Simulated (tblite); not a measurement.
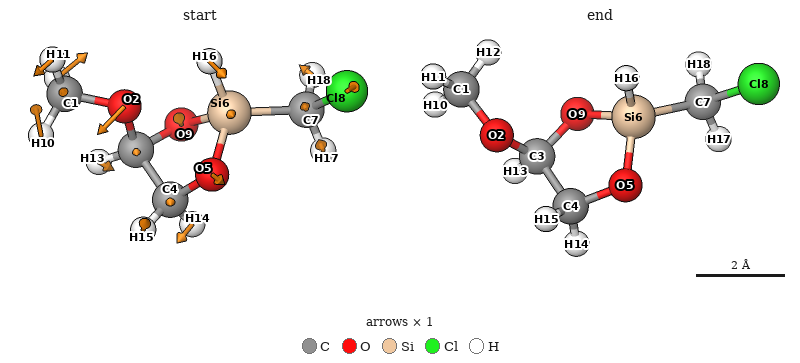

The structure of C$_{4}$H$_{9}$ClO$_{3}$Si before (left) and after (right) a relaxation, at one scale. The orange arrows give the displacements, at their true length.

The picture is a ball-and-stick view, seen face on.

Computed with GFN2-xTB geometry optimisation, gas phase in tblite. 

What changed between the two?

Answer. Over 109 geometry steps the energy falls by 127.1 kJ/mol. H10 moves most after the best rigid fit: 1.48 Å. By element the largest moves are H 1.48 Å, O 0.92 Å, Cl 0.62 Å, C 0.29 Å, Si 0.29 Å. Among the contacts that change: O2–Si6 2.441 → 3.169 Å, Si6–O9 1.749 → 1.644 Å, O5–Si6 1.722 → 1.633 Å, Si6–C7 1.834 → 1.894 Å. Among the angles between lasting bonds that change: C3–O9–Si6 96.4° → 109.1°, C4–O5–Si6 101.2° → 111.3°, C1–O2–C3 104.4° → 114.0°. Among other motions, torsion angles change about C3–C4 by about 55°, O2–C3 by about 55°, C4–O5 by about 40°.

Timing: the GFN2-xTB geometry optimisation behind this (18 atoms in its input) took 1.9 s of wall time on one thread of Intel Xeon at 2.7 GHz, with a peak memory of 0.18 GiB. The host was shared with other jobs.
